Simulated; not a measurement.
**BiP2: a trial structure relaxed**

Where does BiP2 go from the start given, SiS2 type (I-42d, No. 122)?

Computed with an electronic-structure code (DFT PBE, scalar-relativistic, plane waves, PAW, unless a step's input says otherwise).

## (1) The structure to begin with

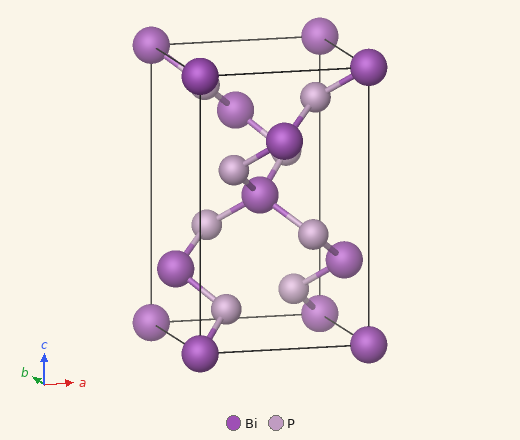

The starting structure, seen slightly off an axis (bismuth purple, phosphorus pink). Atoms on the faces are drawn again on the opposite ones. The cell drawn here is the conventional one.

Structure file:

```
CELL_PARAMETERS angstrom
-2.85259 2.85259 4.58835
2.85259 -2.85259 4.58835
2.85259 2.85259 -4.58835
ATOMIC_POSITIONS crystal
Bi 0.00000 0.00000 0.00000
Bi 0.75000 0.25000 0.50000
P 0.37500 0.35220 0.47720
P 0.64780 0.12500 0.02280
P 0.87500 0.89780 0.52280
P 0.10220 0.62500 0.97720
```

This is candidate A: SiS2 type (I-42d, No. 122).

## (2) Quick check of gap, pressure and forces (candidate A)

Input file input.yaml:

```yaml
crystal:
  lattice:
    - [-2.852590459, 2.852590459, 4.5883549118]
    - [2.852590459, -2.852590459, 4.5883549118]
    - [2.852590459, 2.852590459, -4.5883549118]
  atoms:
    - { symbol: Bi, position: [0.0, 0.0, 0.0] }
    - { symbol: Bi, position: [0.75, 0.25, 0.5] }
    - { symbol: P, position: [0.375, 0.3522, 0.4772] }
    - { symbol: P, position: [0.6478, 0.125, 0.0228] }
    - { symbol: P, position: [0.875, 0.8978, 0.5228] }
    - { symbol: P, position: [0.1022, 0.625, 0.9772] }
basis:
  ecutwfc: 420
kpoints:
  mp_grid: { grid: [4, 4, 4] }
hamiltonian:
  xc: pbe
scf:
  occupations: { method: gaussian, width: 0.1 }
  lower_state_search: "off"
output:
  forces: true
  stress: true
  eigenvalues: true
```

Started as:

```bash
$ dft run input.yaml --threads 1 --pin off --max-ram 2560MiB --backend cpu --events-out ev --progress --plain --runs-dir out
```

Log, cut to the lines that bear on the results:

```text
[...]
SCF converged after 8 iterations
Free energy (F): -27803.105823 eV
[...]
E sigma→0 (E₀):  -27803.079829 eV
Entropy (-TS):   -0.051988 eV (-8.665 meV/atom)
Fermi energy:    7.427551 eV
[...]
--- Forces (eV/Å), atoms counted from 1 ---
  atom   1  Bi     0.00000000    -0.00000000    -0.00000000
  atom   2  Bi    -0.00000000    -0.00000000     0.00000000
  atom   3  P      7.08388370    -0.00000000    -0.00000000
  atom   4  P      0.00000000    -7.08388370     0.00000000
  atom   5  P     -7.08388370    -0.00000000     0.00000000
  atom   6  P      0.00000000     7.08388370    -0.00000000
[...]
--- Stress (GPa, compression-positive) ---
       40.942202      -0.000000      -0.000000
       -0.000000      40.942202       0.000000
       -0.000000       0.000000      29.659032
  P = ⅓ Tr σ = 37.1811 GPa (371.811 kbar)
--- Band table (eV; the first three rows and the last of 13) ---
[...]
```

It took 6.1 s on 1 thread of Arm Neoverse V1, shared host; peak memory 0.36 GiB.

The probe gives pressure 37.2 GPa, largest force 7.08 eV/Å, gap on this mesh none (metal). With stress or forces this large, a rough relaxation on a coarse mesh goes ahead of the careful one.

## (3) Rough relaxation on the coarse mesh (candidate A)

Edit input.yaml of step 2 so:

```diff
@@ -25 +25,6 @@
   eigenvalues: true
+relax:
+  adjacent_minimum: "off"
+  f_tol: 0.04
+  max_steps: 70
+  cell: { stress_tol: 0.4 }
```

Started as:

```bash
$ dft run input.yaml --threads 1 --pin off --max-ram 2560MiB --backend cpu --events-out ev --progress --plain --runs-dir out
```

Log:

```text
Warning: RAYON_NUM_THREADS=1 ignored (pool sized by the plan → 1); use --threads N
Engine: dft, aarch64-unknown-linux-gnu
Pseudopotentials: kind: paw
Pseudopotential: Bi, paw, valence charge 15, recommended cutoff 420 eV (normal), Bi.paw
Pseudopotential: P, paw, valence charge 5, recommended cutoff 420 eV (normal), P.paw
Functional definition: PBE
  parameter kappa = 0.804
  parameter beta = 0.06672455060314922
  exchange = pbe_x(kappa = kappa, mu = beta*pi^2/3)
  correlation = pbe_c(beta = beta)
Crystal: 6 atoms, lattice volume = 149.347 Å³
Basis set: ecut = 420 eV, 2927 PW (Γ), exchange–correlation on 90×90×90 points (8 copies of the dense FFT grid, shifted against one another)
Bands: 31, of which v1, the nominal top of the filled ones, is band 25 counted from 1 (24 counted from 0)
Symmetry: 8 space group operations
Space group: I-42d (ITA 122), of the structure as read, at distance tolerance 5.3e-5 Å
k-points: 13 of 64 (time reversal used)
Non-local potential: Bi, projectors of the file, l = 0: 2, l = 1: 2, l = 2: 2, l = 3: 2
Non-local potential: P, projectors of the file, l = 0: 2, l = 1: 2, l = 2: 2
PAW form: soft (Blöchl's): semilocal exchange-correlation on the pseudo side does not see the compensation charge
PAW one-centre angular grid: Bi, 590 points (default); XC on 64 Gauss nodes
PAW one-centre angular grid: P, 110 points (default); XC on 64 Gauss nodes
Initial density: superposition of atomic densities (neutral atoms: chi_scale 0, normalization atom), corrected by the library's trained network
Initial wavefunctions: pseudopotential atomic-orbital guess
Functional: x = pbe(κ = 0.804, μ = 0.2195149727645171), c = pbe(β = 0.06672455060314922)
SCF iter   1: F=—  HF=-27803.106457 eV  |F-HF|=—  |Δ(HF+E_count)|=         —  Δρ=3.27e-3  dr2=1.92e-2  ethr=1.77e-3  ⟨swp⟩=10.2  Hψ=2503  notcnv=0
preconditioner: auto → Kerker (q_TF=auto, 2.273 Å⁻¹)  [metal: Δε(μ)=0.029 eV  Ē_g=8.821 eV  σ=0.100 eV  W_gap=0.16  n_scr=26 (ndim 8)  ℏωp=16.6 eV  f_vac=0.001  D(μ)=10.30/eV (n_scr^D=120)]
SCF iter   2: F=—  HF=-27803.106314 eV  |F-HF|=—  |Δ(HF+E_count)|=   1.43e-4  Δρ=1.80e-3  dr2=4.95e-3  ethr=3.84e-5  ⟨swp⟩=2.3  Hψ=691  notcnv=0  defer=1
SCF iter   3: F=—  HF=-27803.105774 eV  |F-HF|=—  |Δ(HF+E_count)|=   5.40e-4  Δρ=4.64e-4  dr2=9.14e-4  ethr=9.90e-6  ⟨swp⟩=2.5  Hψ=593  notcnv=0  defer=1
SCF iter   4: F=—  HF=-27803.105748 eV  |F-HF|=—  |Δ(HF+E_count)|=   2.62e-5  Δρ=2.43e-4  dr2=2.97e-4  ethr=1.83e-6  ⟨swp⟩=2.3  Hψ=540  notcnv=0  defer=1
SCF iter   5: F=—  HF=-27803.105738 eV  |F-HF|=—  |Δ(HF+E_count)|=   9.66e-6  Δρ=6.14e-5  dr2=1.59e-5  ethr=5.94e-7  ⟨swp⟩=2.0  Hψ=529  notcnv=0  defer=1
SCF iter   6: F=—  HF=-27803.105823 eV  |F-HF|=—  |Δ(HF+E_count)|=   8.43e-5  Δρ=2.41e-5  dr2=1.33e-6  ethr=3.18e-8  ⟨swp⟩=2.5  Hψ=686  notcnv=0  defer=1
SCF iter   7: F=—  HF=-27803.105823 eV  |F-HF|=—  |Δ(HF+E_count)|=   7.03e-7  Δρ=6.91e-6  dr2=1.19e-7  ethr=2.65e-9  ⟨swp⟩=2.2  Hψ=547  notcnv=0  defer=1
SCF iter   8: F=-27803.105823 eV  HF=-27803.105823 eV  |F-HF|=9.98e-9  |Δ(HF+E_count)|=   1.52e-7  Δρ=1.91e-6  dr2=7.90e-9  ethr=2.00e-10  ⟨swp⟩=12.1  Hψ=2066  notcnv=0
SCF 1 converged in 8 iterations: F = -27803.105823 eV  dr2 = 7.90e-9
relax step   1: F+E_penalty+E_count = -27803.10582344 eV  Δ(F+E_penalty+E_count) = +0.000e0 eV  max|allowed force component| = 7.084e0 eV/Å  Δτ_max = 0.0000 Å  P = +37.181 GPa  Ω = 149.347 Å³  (8 SCF iters, dr2 threshold 1.00e-7 eV, accepted)
[... from here on, the SCF cycles and remarks between the steps are left out ...]
relax step   2: F+E_penalty+E_count = -27809.09996387 eV  Δ(F+E_penalty+E_count) = -5.994e0 eV  max|allowed force component| = 2.697e0 eV/Å  Δτ_max = 0.1950 Å  P = +11.163 GPa  Ω = 164.992 Å³  energy of the carried Pulay correction = -3.456e-3 eV  (6 SCF iters, dr2 threshold 6.00e-7 eV, accepted)
relax step   3: F+E_penalty+E_count = -27810.48651924 eV  Δ(F+E_penalty+E_count) = -1.387e0 eV  max|allowed force component| = 1.125e0 eV/Å  Δτ_max = 0.1945 Å  P = +3.566 GPa  Ω = 162.315 Å³  energy of the carried Pulay correction = -2.889e-3 eV  (6 SCF iters, dr2 threshold 6.00e-7 eV, accepted)
relax step   4: F+E_penalty+E_count = -27811.08566382 eV  Δ(F+E_penalty+E_count) = -5.991e-1 eV  max|allowed force component| = 7.376e-1 eV/Å  Δτ_max = 0.1978 Å  P = +1.215 GPa  Ω = 151.980 Å³  energy of the carried Pulay correction = -6.068e-4 eV  (6 SCF iters, dr2 threshold 6.00e-7 eV, accepted)
relax step   5: F+E_penalty+E_count = -27811.68075946 eV  Δ(F+E_penalty+E_count) = -5.951e-1 eV  max|allowed force component| = 8.876e-1 eV/Å  Δτ_max = 0.1947 Å  P = -0.025 GPa  Ω = 141.805 Å³  energy of the carried Pulay correction = +1.798e-3 eV  (6 SCF iters, dr2 threshold 6.00e-7 eV, accepted)
relax step   6: F+E_penalty+E_count = -27812.19547818 eV  Δ(F+E_penalty+E_count) = -5.147e-1 eV  max|allowed force component| = 4.680e-1 eV/Å  Δτ_max = 0.1948 Å  P = +0.815 GPa  Ω = 130.852 Å³  energy of the carried Pulay correction = +4.583e-3 eV  (6 SCF iters, dr2 threshold 6.00e-7 eV, accepted)
relax step   7: F+E_penalty+E_count = -27812.29613851 eV  Δ(F+E_penalty+E_count) = -1.007e-1 eV  max|allowed force component| = 5.086e-2 eV/Å  Δτ_max = 0.1538 Å  P = +1.594 GPa  Ω = 125.019 Å³  energy of the carried Pulay correction = +6.157e-3 eV  (5 SCF iters, dr2 threshold 6.00e-7 eV, accepted)
relax step   8: F+E_penalty+E_count = -27812.31859274 eV  Δ(F+E_penalty+E_count) = -2.245e-2 eV  max|allowed force component| = 8.723e-2 eV/Å  Δτ_max = 0.0179 Å  P = -1.106 GPa  Ω = 130.151 Å³  energy of the carried Pulay correction = +4.769e-3 eV  (5 SCF iters, dr2 threshold 6.00e-7 eV, accepted)
relax step   9: F+E_penalty+E_count = -27812.34371760 eV  Δ(F+E_penalty+E_count) = -2.512e-2 eV  max|allowed force component| = 3.316e-2 eV/Å  Δτ_max = 0.0052 Å  P = -0.347 GPa  Ω = 129.228 Å³  energy of the carried Pulay correction = +5.014e-3 eV  (6 SCF iters, dr2 threshold 6.00e-7 eV, accepted)
relax step  10: F+E_penalty+E_count = -27812.35541522 eV  Δ(F+E_penalty+E_count) = -1.170e-2 eV  max|allowed force component| = 1.818e-2 eV/Å  Δτ_max = 0.0169 Å  P = +0.860 GPa  Ω = 128.817 Å³  energy of the carried Pulay correction = +5.124e-3 eV  (6 SCF iters, dr2 threshold 6.00e-7 eV, accepted)
relax step  11: F+E_penalty+E_count = -27812.36353460 eV  Δ(F+E_penalty+E_count) = -8.119e-3 eV  max|allowed force component| = 2.376e-2 eV/Å  Δτ_max = 0.0153 Å  P = +0.597 GPa  Ω = 130.313 Å³  energy of the carried Pulay correction = +4.725e-3 eV  (6 SCF iters, dr2 threshold 6.00e-7 eV, accepted)
relax step  12: F+E_penalty+E_count = -27812.38508664 eV  Δ(F+E_penalty+E_count) = -2.155e-2 eV  max|allowed force component| = 5.416e-2 eV/Å  Δτ_max = 0.0066 Å  P = +0.178 GPa  Ω = 133.168 Å³  energy of the carried Pulay correction = +3.976e-3 eV  (5 SCF iters, dr2 threshold 6.00e-7 eV, accepted)
relax step  13: F+E_penalty+E_count = -27812.44271894 eV  Δ(F+E_penalty+E_count) = -5.763e-2 eV  max|allowed force component| = 1.276e-2 eV/Å  Δτ_max = 0.0096 Å  P = +0.315 GPa  Ω = 134.644 Å³  energy of the carried Pulay correction = +3.594e-3 eV  (6 SCF iters, dr2 threshold 6.00e-7 eV, accepted)
relax step  14: F+E_penalty+E_count = -27812.55326453 eV  Δ(F+E_penalty+E_count) = -1.105e-1 eV  max|allowed force component| = 3.793e-2 eV/Å  Δτ_max = 0.0011 Å  P = +0.343 GPa  Ω = 135.747 Å³  energy of the carried Pulay correction = +3.312e-3 eV  (6 SCF iters, dr2 threshold 6.00e-7 eV, accepted)
relax step  15: F+E_penalty+E_count = -27812.69859781 eV  Δ(F+E_penalty+E_count) = -1.453e-1 eV  max|allowed force component| = 8.669e-2 eV/Å  Δτ_max = 0.0103 Å  P = +0.053 GPa  Ω = 135.893 Å³  energy of the carried Pulay correction = +3.275e-3 eV  (6 SCF iters, dr2 threshold 6.00e-7 eV, accepted)
relax step  16: F+E_penalty+E_count = -27812.76267730 eV  Δ(F+E_penalty+E_count) = -6.408e-2 eV  max|allowed force component| = 4.146e-2 eV/Å  Δτ_max = 0.0405 Å  P = +0.073 GPa  Ω = 133.701 Å³  energy of the carried Pulay correction = +3.838e-3 eV  (6 SCF iters, dr2 threshold 6.00e-7 eV, accepted)
relax step  17: F+E_penalty+E_count = -27812.76622846 eV  Δ(F+E_penalty+E_count) = -3.551e-3 eV  max|allowed force component| = 1.332e-2 eV/Å  Δτ_max = 0.0144 Å  P = -0.076 GPa  Ω = 134.557 Å³  energy of the carried Pulay correction = +3.617e-3 eV  (5 SCF iters, dr2 threshold 6.00e-7 eV, accepted)
relax step  18: F+E_penalty+E_count = -27813.15522824 eV  Δ(F+E_penalty+E_count) = -3.890e-1 eV  max|allowed force component| = 2.202e-3 eV/Å  Δτ_max = 0.0000 Å  P = +2.910 GPa  Ω = 134.557 Å³  stress off target by 8.55e0 GPa  SCF on the basis re-selected at this cell (its energy is not comparable with the rows above)  (6 SCF iters)
relax step  19: F+E_penalty+E_count = -27813.39804658 eV  Δ(F+E_penalty+E_count) = -2.428e-1 eV  max|allowed force component| = 9.542e-2 eV/Å  Δτ_max = 0.0226 Å  P = +2.582 GPa  Ω = 136.700 Å³  energy of the carried Pulay correction = -4.219e-4 eV  (5 SCF iters, dr2 threshold 6.00e-7 eV, accepted)
relax step  20: F+E_penalty+E_count = -27813.59014242 eV  Δ(F+E_penalty+E_count) = -1.921e-1 eV  max|allowed force component| = 8.012e-2 eV/Å  Δτ_max = 0.0161 Å  P = +0.973 GPa  Ω = 140.310 Å³  energy of the carried Pulay correction = -1.098e-3 eV  (5 SCF iters, dr2 threshold 6.00e-7 eV, accepted)
relax step  21: F+E_penalty+E_count = -27813.73707584 eV  Δ(F+E_penalty+E_count) = -1.469e-1 eV  max|allowed force component| = 3.527e-2 eV/Å  Δτ_max = 0.0117 Å  P = +1.374 GPa  Ω = 140.777 Å³  energy of the carried Pulay correction = -1.210e-3 eV  (6 SCF iters, dr2 threshold 6.00e-7 eV, accepted)
relax step  22: F+E_penalty+E_count = -27813.82098557 eV  Δ(F+E_penalty+E_count) = -8.391e-2 eV  max|allowed force component| = 1.211e-2 eV/Å  Δτ_max = 0.0158 Å  P = +0.391 GPa  Ω = 143.809 Å³  energy of the carried Pulay correction = -1.768e-3 eV  (5 SCF iters, dr2 threshold 6.00e-7 eV, accepted)
relax step  23: F+E_penalty+E_count = -27813.84447076 eV  Δ(F+E_penalty+E_count) = -2.349e-2 eV  max|allowed force component| = 6.760e-3 eV/Å  Δτ_max = 0.0119 Å  P = -0.222 GPa  Ω = 145.934 Å³  energy of the carried Pulay correction = -2.161e-3 eV  (5 SCF iters, dr2 threshold 6.00e-7 eV, accepted)
relax step  24: F+E_penalty+E_count = -27813.87659985 eV  Δ(F+E_penalty+E_count) = -3.213e-2 eV  max|allowed force component| = 7.515e-3 eV/Å  Δτ_max = 0.0000 Å  P = +0.110 GPa  Ω = 145.934 Å³  stress off target by 5.63e-1 GPa  SCF on the basis re-selected at this cell (its energy is not comparable with the rows above)  (5 SCF iters)
relax step  25: F+E_penalty+E_count = -27813.87935834 eV  Δ(F+E_penalty+E_count) = -2.758e-3 eV  max|allowed force component| = 1.343e-4 eV/Å  Δτ_max = 0.0041 Å  P = +0.060 GPa  Ω = 146.361 Å³  energy of the carried Pulay correction = -7.585e-5 eV  (4 SCF iters, dr2 threshold 6.00e-7 eV, accepted)
relax step  26: F+E_penalty+E_count = -27813.87945721 eV  Δ(F+E_penalty+E_count) = -9.887e-5 eV  max|allowed force component| = 1.094e-4 eV/Å  Δτ_max = 0.0000 Å  P = +0.060 GPa  Ω = 146.361 Å³  stress off target by 1.78e-1 GPa  SCF on the basis re-selected at this cell (its energy is not comparable with the rows above)  (4 SCF iters)
basis re-selected at this cell: Δ(F+E_penalty+E_count) = -9.887e-5 eV, ΔP = -0.000 GPa vs the last step (what re-selecting the basis moved, of the pressure what is left beyond the Pulay correction that the steps carried, after the strain that the cell walked since its last selection, with what the two solves' SCF thresholds leave and, on support functions, any second-order correction that the steps lacked; it is no measure of the basis error at this ecutwfc). This SCF's stress stands 1.78e-1 GPa from its target on what of the cell is left free (relax.cell.stress_tol is 4.00e-1 GPa) and its largest allowed force component is 1.09e-4 eV/Å (relax.f_tol is 4.00e-2 eV/Å): within both
SCF converged after 4 iterations
Free energy (F): -27813.879457 eV
Harris-Foulkes:  -27813.879457 eV  (|F-HF|=6.46e-8)
Internal energy: -27813.870829 eV  (E = F + TS)
E sigma→0 (E₀):  -27813.875143 eV
Entropy (-TS):   -0.008629 eV (-1.438 meV/atom)
Fermi energy:    8.456785 eV
--- Per-component energies (eV) ---
  E_band       = -213.114095
  E_kinetic    = 878.015769
  E_local      = -3514.404946  (includes V_loc(G=0)·N_el)
  E_nonlocal   = 1257.423284
  E_hartree    = 1147.893643
  E_xc         = -546.043638
  E_vxc        = -528.134463  (∫ρ·V_xc dr)
  E_paw        = -23602.920133  (= ΣΔE_a)
  E_vpaw       = -601.800677  (= ΣTr[D̂ρ^β])
  E_aug_tail   = -0.000859  (compensation charges beyond the density's cutoff)
  E_ewald      = -3433.833948
  E_smearing   = -0.008629  (= −TS)
  E_closure    = -0.000000  (closes the sum)
  Σ components = -27813.879457   (vs F -27813.879457, Δ=0.00e0)
--- Forces (eV/Å), atoms counted from 1 ---
  atom   1  Bi     0.00000000    -0.00000000     0.00000000
  atom   2  Bi     0.00000000     0.00000000     0.00000000
  atom   3  P     -0.00010939     0.00000000     0.00000000
  atom   4  P     -0.00000000     0.00010939     0.00000000
  atom   5  P      0.00010939     0.00000000     0.00000000
  atom   6  P     -0.00000000    -0.00010939     0.00000000
  max |Σ_I F_I| component: 1.25e-16 eV/Å
--- Stress (GPa, compression-positive) ---
        0.001181       0.000000       0.000000
        0.000000       0.001181      -0.000000
        0.000000      -0.000000       0.177591
  P = ⅓ Tr σ = 0.0600 GPa (0.600 kbar)
--- Band table (eV; the first three rows and the last of 13) ---
  k-point 0: bands = ["-14.6485", "-14.6485", "-14.6475", "-14.6462", "-14.6419", "-14.6419", "-14.6418", "-14.6346", "-14.6291", "-14.6260", "-5.4889", "-3.9884", "-2.7763", "-0.5091", "1.5026", "1.5026", "2.7805", "3.2311", "5.2025", "5.2025", "5.9343", "6.0278", "6.2875", "7.9351", "7.9351", "9.2851", "9.8312", "9.8312", "10.7898", "11.1508", "12.4686"]
[... 3 lines left out ...]
--- Relaxed structure (23 steps of the walk, 23 accepted, 3 SCFs on fresh bases) ---
  F+E_penalty+E_count = -27813.87945721 eV   max|allowed force component| = 1.094e-4 eV/Å   (the final SCF, on the basis selected at the relaxed cell)
  cell:  # Å, volume = 146.3610 Å³
    - [-2.2332272791516132, 2.2332272791516132, 7.336678025575878]
    - [2.2332272791516132, -2.2332272791516132, 7.336678025575878]
    - [2.2332272791516132, 2.2332272791516132, -7.336678025575878]
  atoms:
    - { symbol: Bi, position: [1.5646476448509565e-18, 1.4632939512573684e-18, 3.0279415961083335e-18] }
    - { symbol: Bi, position: [0.75, 0.25, 0.5] }
    - { symbol: P, position: [0.375, 0.552651296741486, 0.677651296741486] }
    - { symbol: P, position: [0.44734870325851406, 0.125, -0.17765129674148605] }
    - { symbol: P, position: [0.8750000000000001, 0.697348703258514, 0.32234870325851406] }
    - { symbol: P, position: [0.30265129674148594, 0.625, 1.1776512967414858] }
```

Wall time 2.8 min (1 thread of Arm Neoverse V1, shared host); peak memory 0.41 GiB.

The steps of the relaxation:

```
step  energy from step 1 (eV/cell)  largest force component (eV/Å)  pressure (GPa)  volume (Å³)
   1                        0.0000                          7.0839           37.18       149.35
   2                       -5.9941                          2.6967           11.16       164.99
   3                       -7.3807                          1.1248            3.57       162.32
   4                       -7.9798                          0.7376            1.21       151.98
   5                       -8.5749                          0.8876           -0.02       141.81
   6                       -9.0897                          0.4680            0.81       130.85
   7                       -9.1903                          0.0509            1.59       125.02
   8                       -9.2128                          0.0872           -1.11       130.15
   9                       -9.2379                          0.0332           -0.35       129.23
  10                       -9.2496                          0.0182            0.86       128.82
  11                       -9.2577                          0.0238            0.60       130.31
  12                       -9.2793                          0.0542            0.18       133.17
  13                       -9.3369                          0.0128            0.32       134.64
  14                       -9.4474                          0.0379            0.34       135.75
  15                       -9.5928                          0.0867            0.05       135.89
  16                       -9.6569                          0.0415            0.07       133.70
  17                       -9.6604                          0.0133           -0.08       134.56
  18                      -10.0494                          0.0022            2.91       134.56
  19                      -10.2922                          0.0954            2.58       136.70
  20                      -10.4843                          0.0801            0.97       140.31
  21                      -10.6313                          0.0353            1.37       140.78
  22                      -10.7152                          0.0121            0.39       143.81
  23                      -10.7386                          0.0068           -0.22       145.93
  24                      -10.7708                          0.0075            0.11       145.93
  25                      -10.7735                          0.0001            0.06       146.36
  26                      -10.7736                          0.0001            0.06       146.36
```

Step 1 is the start. Steps 18, 24, 26 each repeat the geometry before them on a plane-wave basis chosen anew, so the energy can jump there without any move.

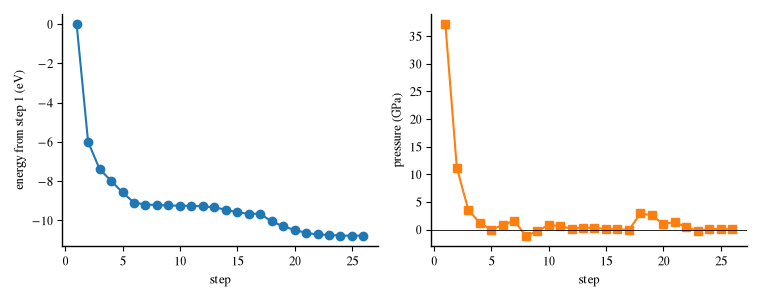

Energy and pressure along the relaxation.

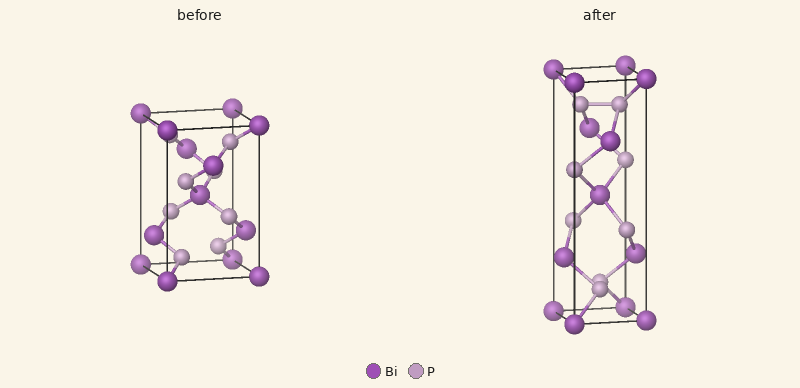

Before and after, at one scale.

Lengths and angles in the start's conventional setting:

|  | before | after | change |
| --- | --- | --- | --- |
| a (Å) | 5.705 | 4.466 | -21.7 % |
| b (Å) | 5.705 | 4.466 | -21.7 % |
| c (Å) | 9.177 | 14.673 | +59.9 % |
| volume (Å³/atom) | 24.89 | 24.39 | -2.0 % |
| shortest distance (Å) | 2.243 | 2.325 | +3.7 % |
| space group (0.01 Å) | I-42d | I-42d | same |

Forces and stress were held to the start's 8 operations: a distortion of lower symmetry was not tested.

(Continued in part 2 of 3.)
